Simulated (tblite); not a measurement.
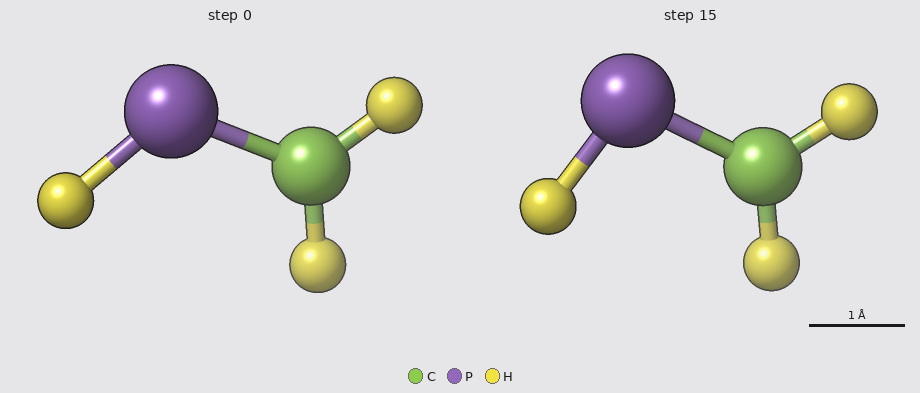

The structure of CH3P before (left) and after (right) a relaxation, at one scale.

Style: ball-and-stick. Shown at a tilt.

Method: tblite, GFN2-xTB geometry optimisation, gas phase. 

What changed between the two?

The atom that moves furthest after the best rigid fit is an H atom (0.25 Å). By element the largest moves are H 0.25 Å, P 0.13 Å, C 0.09 Å. Some distances before and after: H–P 1.456 → 1.408 Å, C–H 1.101 → 1.077 Å, C–P 1.653 → 1.663 Å. Bond angles that change, for instance: C–P–H 115.9° → 97.8°, P–C–H 118.9° → 124.5°, H–C–H 121.0° → 115.9°. Over 15 geometry steps the energy falls by 7.04 kcal/mol. The run took 0.02 s on 1 thread of Intel(R) Xeon(R) 6975P-C, on a shared host.
